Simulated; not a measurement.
Geometry relaxation of CH$_{3}$BFNO

CH$_{3}$BFNO, computed with RKS PBE-D4/def2-SVP.

It belongs to a series of runs on one base structure; here: end point A relaxed. Figures and captions count atoms from 1; the log counts them from 0 in places.

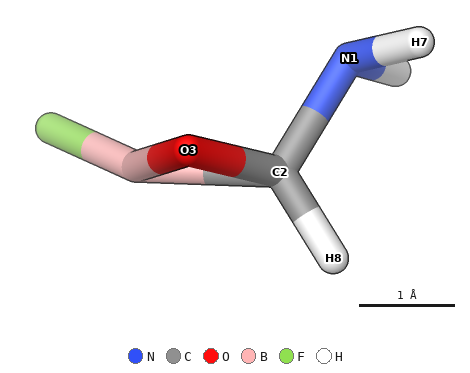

The input geometry (stick view, seen at a tilt; atoms are numbered from 1 in the order of the input). Bond lengths as drawn: B–C 1.59 Å, B–F 1.40 Å, B–O 1.58 Å, C–H 1.07 Å, C–N 1.46 Å, C–O 1.39 Å and H–N 0.98 to 1.07 Å.

### The input
```yaml
crystal:
  periodic: [false, false, false]
  atoms:
    - { symbol: "N", position_ang: [0.4114, 0.7049, 0.7973] }
    - { symbol: C, position_ang: [-0.4004, -0.2999, 0.1211] }
    - { symbol: O, position_ang: [-1.21, 0.2195, -0.8881] }
    - { symbol: B, position_ang: [0.0936, -0.5297, -1.3765] }
    - { symbol: F, position_ang: [1.1813, -0.5882, -2.2502] }
    - { symbol: H, position_ang: [1.1262, 0.2972, 1.3226] }
    - { symbol: H, position_ang: [-0.2434, 1.1958, 1.4929] }
    - { symbol: H, position_ang: [-0.8664, -1.0568, 0.725] }
basis:
  gaussian: { orbitals: def2-SVP }
hamiltonian:
  xc: pbe
  dispersion: d4
relax:
  f_tol: 0.015
  max_steps: 40
```

Run on 1 thread of Arm Neoverse V2, 112 GiB of memory available, shared host.

Run as:
```bash
dft run input.yaml --threads 1 --pin off --max-ram 2048MiB --backend cpu --events-out ev --progress --plain --runs-dir out
```

### Log
```
The last accepted step is kept in [file] (removed where the run ends without a failure and the disk answers)
Engine: dft, aarch64-unknown-linux-gnu
Functional definition: PBE
  parameter kappa = 0.804
  parameter beta = 0.06672455060314922
  exchange = pbe_x(kappa = kappa, mu = beta*pi^2/3)
  correlation = pbe_c(beta = beta)
949 factors; their error is unknown
mean field evaluation 1: about -7991.3883 eV, gradient 6.6e1 eV
mean field evaluation 2: about -7909.4371 eV, gradient 1.7e2 eV
mean field evaluation 4: about -8000.2970 eV, gradient 1.5e1 eV
mean field evaluation 8: about -8000.6879 eV, gradient 2.2e-1 eV
mean field evaluation 16: about -8000.6338 eV, gradient 2.1e-3 eV
mean field -8000.63377589 eV, -294.0178682396 hartree, gradient 2.5e-5 eV, S^2 0.000000; 0 other end points of the search recorded, 0 dependent functions left out
the calculation of the forces begins
reference -8000.63380616 eV, -294.0178693520 hartree; 19, 19 occupied and 66, 66 virtual orbitals, 949 factors
relax step   1: F+E_penalty+E_count = -8000.75637378 eV  Δ(F+E_penalty+E_count) = +0.000e0 eV  max|allowed force component| = 3.999e0 eV/Å  Δτ_max = 0.0000 Å  (30 SCF iters, accepted)
these checks for a lower state are left out or cut short: starts, cluster_reference, orbital_swaps, neighbouring_geometries, increment
949 factors; their error is unknown
mean field -8001.73717033 eV, -294.0584172375 hartree, gradient 9.1e-6 eV, S^2 0.000000; 0 other end points of the search recorded, 0 dependent functions left out
[... from here on the field's lines of each further geometry are left out, up to the last ...]
relax step   2: F+E_penalty+E_count = -8001.85839566 eV  Δ(F+E_penalty+E_count) = -1.102e0 eV  max|allowed force component| = 2.424e0 eV/Å  Δτ_max = 0.1913 Å  (37 SCF iters, accepted)
relax step   3: F+E_penalty+E_count = -8002.09749919 eV  Δ(F+E_penalty+E_count) = -2.391e-1 eV  max|allowed force component| = 5.446e0 eV/Å  Δτ_max = 0.1949 Å  (37 SCF iters, accepted)
relax step   4: F+E_penalty+E_count = -8002.40364293 eV  Δ(F+E_penalty+E_count) = -3.061e-1 eV  max|allowed force component| = 1.693e0 eV/Å  Δτ_max = 0.2000 Å  (38 SCF iters, accepted)
relax step   5: F+E_penalty+E_count = -8002.51657965 eV  Δ(F+E_penalty+E_count) = -1.129e-1 eV  max|allowed force component| = 8.774e-1 eV/Å  Δτ_max = 0.1605 Å  (30 SCF iters, accepted)
relax step   6: F+E_penalty+E_count = -8002.51797727 eV  Δ(F+E_penalty+E_count) = -1.398e-3 eV  max|allowed force component| = 2.195e0 eV/Å  Δτ_max = 0.1691 Å  (35 SCF iters, accepted)
relax step   7: F+E_penalty+E_count = -8002.67505665 eV  Δ(F+E_penalty+E_count) = -1.571e-1 eV  max|allowed force component| = 1.413e0 eV/Å  Δτ_max = 0.0805 Å  (29 SCF iters, accepted)
relax step   8: F+E_penalty+E_count = -8002.72745412 eV  Δ(F+E_penalty+E_count) = -5.240e-2 eV  max|allowed force component| = 2.404e0 eV/Å  Δτ_max = 0.1838 Å  (38 SCF iters, accepted)
relax step   9: F+E_penalty+E_count = -8002.93339297 eV  Δ(F+E_penalty+E_count) = -2.059e-1 eV  max|allowed force component| = 1.150e0 eV/Å  Δτ_max = 0.2000 Å  (37 SCF iters, accepted)
relax step  10: F+E_penalty+E_count = -8002.98278474 eV  Δ(F+E_penalty+E_count) = -4.939e-2 eV  max|allowed force component| = 8.898e-1 eV/Å  Δτ_max = 0.1210 Å  (38 SCF iters, accepted)
relax step  11: F+E_penalty+E_count = -8003.00618931 eV  Δ(F+E_penalty+E_count) = -2.340e-2 eV  max|allowed force component| = 3.832e-1 eV/Å  Δτ_max = 0.0351 Å  (30 SCF iters, accepted)
relax step  12: F+E_penalty+E_count = -8003.01242442 eV  Δ(F+E_penalty+E_count) = -6.235e-3 eV  max|allowed force component| = 4.898e-1 eV/Å  Δτ_max = 0.0414 Å  (32 SCF iters, accepted)
relax step  13: F+E_penalty+E_count = -8003.02038041 eV  Δ(F+E_penalty+E_count) = -7.956e-3 eV  max|allowed force component| = 3.183e-1 eV/Å  Δτ_max = 0.0437 Å  (31 SCF iters, accepted)
relax step  14: F+E_penalty+E_count = -8003.02267345 eV  Δ(F+E_penalty+E_count) = -2.293e-3 eV  max|allowed force component| = 2.410e-1 eV/Å  Δτ_max = 0.0225 Å  (32 SCF iters, accepted)
relax step  15: F+E_penalty+E_count = -8003.02549611 eV  Δ(F+E_penalty+E_count) = -2.823e-3 eV  max|allowed force component| = 4.253e-2 eV/Å  Δτ_max = 0.0270 Å  (32 SCF iters, accepted)
relax step  16: F+E_penalty+E_count = -8003.02602413 eV  Δ(F+E_penalty+E_count) = -5.280e-4 eV  max|allowed force component| = 2.668e-2 eV/Å  Δτ_max = 0.0151 Å  (32 SCF iters, accepted)
the calculation of the forces begins
reference -8002.90199166 eV, -294.1012236316 hartree; 19, 19 occupied and 66, 66 virtual orbitals, 949 factors
relax step  17: F+E_penalty+E_count = -8003.02616714 eV  Δ(F+E_penalty+E_count) = -1.430e-4 eV  max|allowed force component| = 1.193e-2 eV/Å  Δτ_max = 0.0079 Å  (32 SCF iters, accepted)
949 factors; their error is unknown
mean field evaluation 160: about -8002.9020 eV, gradient 1.5e-3 eV
```

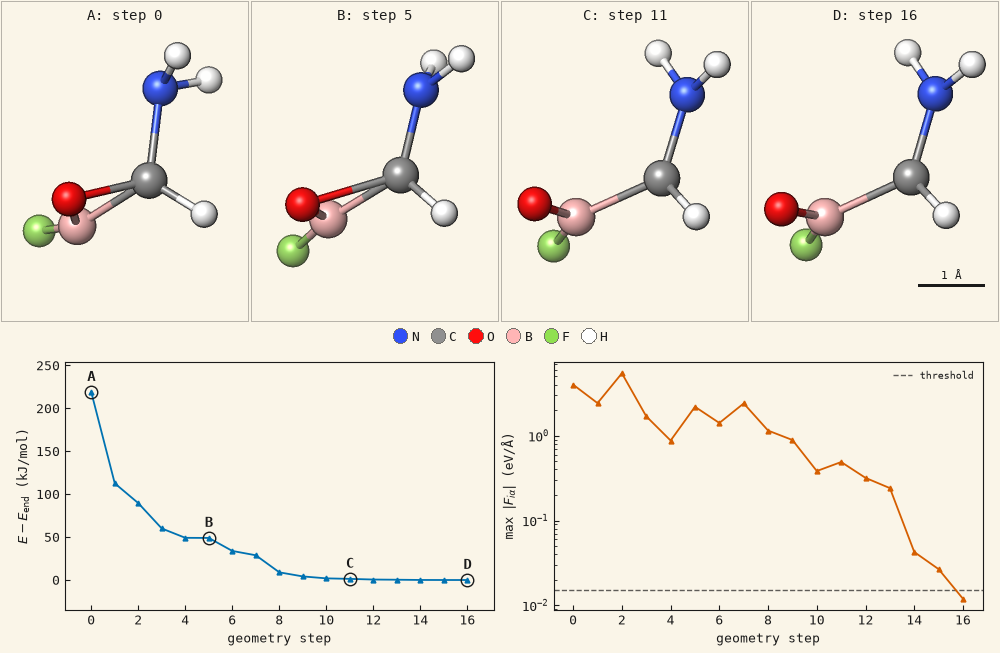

Frames of the relaxation (ball-and-stick view, seen at an oblique angle) above the curves, on which the letters mark them (the first geometry is step 0 here and step 1 in the log).

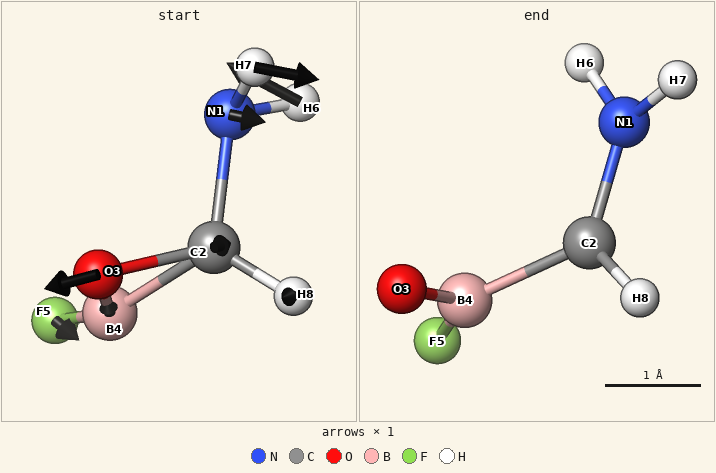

Before (left) and after (right) the relaxation, at one scale (ball-and-stick view, seen at an oblique angle). The black arrows give the displacements, at true length. H6 moves most after the best rigid fit: 0.89 Å. Largest moves by element: H 0.89 Å, O 0.66 Å, N 0.40 Å, F 0.37 Å, C 0.27 Å, B 0.19 Å. Distances before and after: C2–O3 1.394 → 2.104 Å, O3–B4 1.581 → 1.292 Å, N1–C2 1.458 → 1.329 Å, N1–H7 1.074 → 1.024 Å. Bonds break: C2–O3 (1.39 → 2.10 Å). Among the angles that change: C2–B4–O3 52.1° → 94.2°, C2–N1–H7 106.0° → 122.6°, C2–B4–F5 146.7° → 130.7°. The energy falls by 219.0 kJ/mol in 16 geometry steps. The largest force component goes from 4 to 0.012 eV/Å. (Atoms are counted from 1 in the order of the input.)

```
mean field -8002.90196038 eV, -294.1012224823 hartree, gradient 1.6e-5 eV, S^2 0.000000; 1 other end points of the search recorded, 0 dependent functions left out
the calculation of the forces begins
reference -8002.90199166 eV, -294.1012236316 hartree; 19, 19 occupied and 66, 66 virtual orbitals, 949 factors
Total energy: -8003.02619841 eV, -294.1057881457 hartree
Atom 0 at     0.330735     0.441219     1.127140 Å, force     0.007034     0.004641     0.004285 eV/Å
Atom 1 at    -0.219064    -0.382331     0.240614 Å, force    -0.009007    -0.004089    -0.008398 eV/Å
Atom 2 at    -0.983506     0.387548    -1.562639 Å, force    -0.007135     0.000217    -0.002972 eV/Å
Atom 3 at     0.033153    -0.367963    -1.309302 Å, force     0.011934    -0.001930     0.008642 eV/Å
Atom 4 at     1.019197    -0.923554    -2.046442 Å, force    -0.002314     0.002161    -0.000509 eV/Å
Atom 5 at     1.175111     0.969362     0.893467 Å, force    -0.002610    -0.002963     0.000135 eV/Å
Atom 6 at    -0.146012     0.723640     1.988219 Å, force     0.000643    -0.000551    -0.001615 eV/Å
Atom 7 at    -1.117313    -0.905123     0.613042 Å, force     0.001455     0.002514     0.000433 eV/Å
Dipole moment:     0.236247     0.147096     1.187505 e Å
```

### Trajectory as extended XYZ (Å, eV, eV/Å), 17 frames, from step=1 to step=17
```
8
Properties=species:S:1:pos:R:3:forces:R:3 step=1 energy=-8000.75637
N     0.4114    0.7049    0.7973   -3.5052   1.7192  -0.4137
C    -0.4004   -0.2999    0.1211    3.4838  -0.9450  -0.5704
O    -1.2100    0.2195   -0.8881    1.8278  -0.7917  -3.9988
B     0.0936   -0.5297   -1.3765   -0.8247   2.4546   2.3466
F     1.1813   -0.5882   -2.2502   -3.0873   0.0428   1.2285
H     1.1262    0.2972    1.3226    1.7989  -1.1789   1.3383
H    -0.2434    1.1958    1.4929    1.1023  -0.4678  -0.7715
H    -0.8664   -1.0568    0.7250   -0.7956  -0.8332   0.8409
8
Properties=species:S:1:pos:R:3:forces:R:3 step=2 energy=-8001.85840
N     0.3832    0.7261    0.8489   -1.1799   0.2999  -0.0847
C    -0.3276   -0.3161    0.1192    1.6527  -0.2901   0.8965
O    -1.1074    0.2058   -0.9754    2.0972  -1.1045  -2.4240
B     0.1382   -0.4890   -1.3338   -1.2390   1.6500   0.0634
F     1.0335   -0.6373   -2.3612   -1.8706   0.1367   1.4925
H     1.1205    0.3191    1.4155    0.4080  -0.2516   0.2486
H    -0.2759    1.1993    1.5085    0.4034  -0.2528  -0.2463
H    -0.8722   -1.0651    0.7223   -0.2719  -0.1877   0.0539
8
Properties=species:S:1:pos:R:3:forces:R:3 step=3 energy=-8002.09750
N     0.3680    0.7370    0.8700   -0.5407  -0.3021  -0.2044
C    -0.2840   -0.3269    0.1421    1.0473  -0.2146   1.5178
O    -0.9718    0.1403   -1.0992   -5.4464   3.0114   0.3020
B     0.1086   -0.4315   -1.3062    4.8909  -2.5640  -1.1811
F     0.9127   -0.6325   -2.3345    0.1276  -0.2474  -0.2141
H     1.1327    0.3377    1.4272    0.1150   0.0750  -0.1328
H    -0.2790    1.1846    1.5293   -0.0645   0.0274   0.2386
H    -0.8948   -1.0658    0.7155   -0.1293   0.2145  -0.3259
8
Properties=species:S:1:pos:R:3:forces:R:3 step=4 energy=-8002.40364
N     0.3126    0.7571    0.8788   -0.0345  -0.6391   0.8812
C    -0.2728   -0.3242    0.1429    0.3075   0.3630   1.2433
O    -0.9672    0.2000   -1.1027   -1.6931   0.8238  -0.5761
B     0.1429   -0.4471   -1.3010    1.1729  -0.7168  -0.5580
F     0.9407   -0.7125   -2.3160    0.1410  -0.1913  -0.1670
H     1.2206    0.4383    1.2886   -0.6236   0.4151  -0.2513
H    -0.3216    1.0393    1.6600    0.5923  -0.1045  -0.3080
H    -0.9630   -1.0081    0.6937    0.1376   0.0499  -0.2642
8
Properties=species:S:1:pos:R:3:forces:R:3 step=5 energy=-8002.51658
N     0.2704    0.7688    0.9196    0.0480  -0.7860   0.8774
C    -0.2934   -0.2865    0.1412    0.4871   0.3938   0.6310
O    -0.9845    0.2273   -1.1628    0.0988  -0.1076  -0.3880
B     0.1587   -0.4480   -1.3057   -0.3785   0.0926  -0.1076
F     0.9646   -0.7933   -2.2974   -0.0070  -0.0462   0.0658
H     1.2514    0.5221    1.2033   -0.8767   0.4122  -0.2553
H    -0.2936    0.9445    1.7864    0.5994  -0.0709  -0.6189
H    -0.9813   -0.9921    0.6595    0.0290   0.1121  -0.2044
8
Properties=species:S:1:pos:R:3:forces:R:3 step=6 energy=-8002.51798
N     0.1915    0.6517    1.0004    2.1949   1.6673   1.5857
C    -0.2552   -0.2677    0.1380   -1.1877  -1.4921   0.2988
O    -0.9713    0.2398   -1.2324    0.2700   0.0264  -0.6685
B     0.1581   -0.4582   -1.3231   -0.5845   0.4459   0.0971
F     0.9696   -0.8594   -2.2892    0.1295  -0.1071  -0.0085
H     1.2102    0.6613    1.1167   -0.0087   0.4430  -0.3228
H    -0.2098    0.8983    1.9198   -0.5290  -0.5187  -0.6317
H    -1.0008   -0.9231    0.6138   -0.2845  -0.4647  -0.3502
8
Properties=species:S:1:pos:R:3:forces:R:3 step=7 energy=-8002.67506
N     0.2054    0.6708    1.0175    1.4135   0.1245   0.4309
C    -0.2738   -0.2801    0.1488   -0.2419  -0.2923   0.7846
O    -0.9566    0.2646   -1.2624   -0.0505   0.1154  -0.3602
B     0.1487   -0.4575   -1.3140   -0.3090   0.2679   0.0903
F     0.9696   -0.8831   -2.2628    0.1770  -0.1191  -0.0248
H     1.2411    0.7274    1.0826   -0.6812   0.2400  -0.2345
H    -0.2025    0.8494    1.9474   -0.2660  -0.3122  -0.5241
H    -1.0396   -0.9487    0.5870   -0.0418  -0.0241  -0.1623
8
Properties=species:S:1:pos:R:3:forces:R:3 step=8 energy=-8002.72745
N     0.2080    0.6179    1.0607    2.4044   0.2182  -0.1445
C    -0.2743   -0.2979    0.1741   -0.0898  -0.2781   0.5939
O    -0.9387    0.3097   -1.3204    0.0260   0.0511  -0.3936
B     0.1372   -0.4514   -1.3001   -0.4681   0.3381   0.0558
F     0.9835   -0.9297   -2.2097    0.1437  -0.0807   0.0503
H     1.2516    0.8782    0.9781   -2.0628  -0.3370   0.1930
H    -0.1701    0.7457    2.0047   -0.1666  -0.0610  -0.3306
H    -1.1049   -0.9297    0.5566    0.2132   0.1495  -0.0244
8
Properties=species:S:1:pos:R:3:forces:R:3 step=9 energy=-8002.93339
N     0.3165    0.4543    1.0992   -0.4305   0.2803   1.1503
C    -0.2380   -0.4021    0.2273    0.2440   0.2612   0.1664
O    -0.9589    0.3793   -1.3722    0.3025  -0.4327  -0.1257
B     0.0717   -0.4264   -1.2837   -0.3024   0.6283  -0.4010
F     1.0062   -0.8628   -2.1401    0.0210  -0.1647   0.0763
H     1.2330    0.8840    0.9350   -0.2410  -0.0375  -0.1727
H    -0.2220    0.8745    1.9012    0.5619  -0.5730  -0.8843
H    -1.1162   -0.9582    0.5776   -0.1556   0.0380   0.1906
8
Properties=species:S:1:pos:R:3:forces:R:3 step=10 energy=-8002.98279
N     0.3422    0.4025    1.1464    0.4727   0.8898   0.0879
C    -0.2352   -0.3843    0.2340    0.3150  -0.1066  -0.0300
O    -0.9661    0.3845   -1.4559    0.4781  -0.1674   0.0075
B     0.0825   -0.3806   -1.2868   -0.6067   0.1106  -0.3446
F     1.0045   -0.9245   -2.1085   -0.0578   0.1066   0.2155
H     1.1746    0.9769    0.8841   -0.6439  -0.5808   0.1966
H    -0.1779    0.7866    1.9510    0.0831  -0.2093  -0.2174
H    -1.1324   -0.9183    0.5798   -0.0405  -0.0429   0.0846
8
Properties=species:S:1:pos:R:3:forces:R:3 step=11 energy=-8003.00619
N     0.3308    0.4306    1.1347    0.1674   0.1104  -0.1945
C    -0.2319   -0.3815    0.2297    0.2222  -0.0485   0.1815
O    -0.9420    0.4099   -1.4597    0.1695  -0.2111  -0.0634
B     0.0655   -0.4024   -1.2965   -0.2280   0.3832  -0.1157
F     1.0016   -0.9333   -2.1060   -0.0504  -0.0358   0.1029
H     1.1623    0.9836    0.8848   -0.2189  -0.2074   0.0810
H    -0.1743    0.7599    1.9619   -0.0415  -0.0182  -0.0270
H    -1.1196   -0.9240    0.5951   -0.0203   0.0273   0.0353
8
Properties=species:S:1:pos:R:3:forces:R:3 step=12 energy=-8003.01242
N     0.3485    0.4130    1.1382   -0.4898  -0.0163   0.1817
C    -0.2120   -0.4037    0.2412    0.0501   0.0699   0.1071
O    -0.9538    0.4184   -1.4829    0.1264  -0.1888   0.0241
B     0.0490   -0.3859   -1.2974   -0.0924   0.2398  -0.1275
F     0.9999   -0.9198   -2.0871    0.0061  -0.0575   0.0132
H     1.1649    0.9658    0.8900    0.2376   0.0975  -0.0942
H    -0.1937    0.7822    1.9329    0.1770  -0.1589  -0.1225
H    -1.1105   -0.9272    0.6094   -0.0152   0.0142   0.0180
8
Properties=species:S:1:pos:R:3:forces:R:3 step=13 energy=-8003.02038
N     0.3359    0.4342    1.1330   -0.3183  -0.1246   0.0733
C    -0.2122   -0.3886    0.2353    0.0827   0.0748   0.1702
O    -0.9591    0.4054   -1.5010    0.0474  -0.0174  -0.0335
B     0.0567   -0.3746   -1.3033   -0.1544   0.0134  -0.0617
F     0.9935   -0.9407   -2.0874    0.0580  -0.0033   0.0080
H     1.1663    0.9745    0.8990    0.1624   0.0957  -0.0413
H    -0.1820    0.7511    1.9612    0.1029  -0.0444  -0.0831
H    -1.1069   -0.9185    0.6072    0.0194   0.0057  -0.0319
8
Properties=species:S:1:pos:R:3:forces:R:3 step=14 energy=-8003.02267
N     0.3332    0.4382    1.1278   -0.2410  -0.0895   0.0648
C    -0.2207   -0.3808    0.2339    0.1720  -0.0005   0.0695
O    -0.9697    0.4008   -1.5204    0.0398  -0.0107  -0.0595
B     0.0481   -0.3711   -1.3067   -0.1130   0.0010   0.0295
F     1.0047   -0.9379   -2.0683    0.0181   0.0185  -0.0250
H     1.1698    0.9723    0.8993    0.1437   0.0761  -0.0674
H    -0.1658    0.7400    1.9699    0.0267  -0.0116  -0.0029
H    -1.1074   -0.9187    0.6085   -0.0463   0.0166  -0.0089
8
Properties=species:S:1:pos:R:3:forces:R:3 step=15 energy=-8003.02550
N     0.3311    0.4402    1.1275    0.0174   0.0157  -0.0120
C    -0.2169   -0.3819    0.2373    0.0293  -0.0004   0.0171
O    -0.9766    0.3970   -1.5462    0.0425  -0.0285  -0.0417
B     0.0386   -0.3689   -1.3100   -0.0324   0.0038   0.0293
F     1.0120   -0.9365   -2.0541   -0.0254   0.0314  -0.0108
H     1.1697    0.9785    0.8950   -0.0104  -0.0236   0.0009
H    -0.1537    0.7221    1.9833   -0.0045   0.0157   0.0229
H    -1.1118   -0.9078    0.6113   -0.0166  -0.0141  -0.0056
8
Properties=species:S:1:pos:R:3:forces:R:3 step=16 energy=-8003.02602
N     0.3307    0.4415    1.1276    0.0189   0.0074  -0.0111
C    -0.2172   -0.3821    0.2395    0.0013   0.0075   0.0017
O    -0.9815    0.3920   -1.5596    0.0113  -0.0093  -0.0156
B     0.0341   -0.3669   -1.3106    0.0056  -0.0129   0.0267
F     1.0156   -0.9304   -2.0482   -0.0152   0.0196  -0.0068
H     1.1735    0.9737    0.8952   -0.0201  -0.0159   0.0033
H    -0.1492    0.7218    1.9874    0.0033   0.0052   0.0063
H    -1.1138   -0.9068    0.6129   -0.0050  -0.0016  -0.0045
8
Properties=species:S:1:pos:R:3:forces:R:3 step=17 energy=-8003.02617
N     0.3307    0.4412    1.1271    0.0070   0.0046   0.0043
C    -0.2191   -0.3823    0.2406   -0.0090  -0.0041  -0.0084
O    -0.9835    0.3875   -1.5626   -0.0071   0.0002  -0.0030
B     0.0332   -0.3680   -1.3093    0.0119  -0.0019   0.0086
F     1.0192   -0.9236   -2.0464   -0.0023   0.0022  -0.0005
H     1.1751    0.9694    0.8935   -0.0026  -0.0030   0.0001
H    -0.1460    0.7236    1.9882    0.0006  -0.0006  -0.0016
H    -1.1173   -0.9051    0.6130    0.0015   0.0025   0.0004
```

### Key numbers

| quantity | value |
| --- | --- |
| outcome | converged |
| total energy | −8003.0262 eV |
| mean-field energy | −8002.9020 eV |
| largest force (length of the vector) at the end | 0.015 eV/Å |
| wall time | 52 s |
| peak memory | 0.17 GiB |
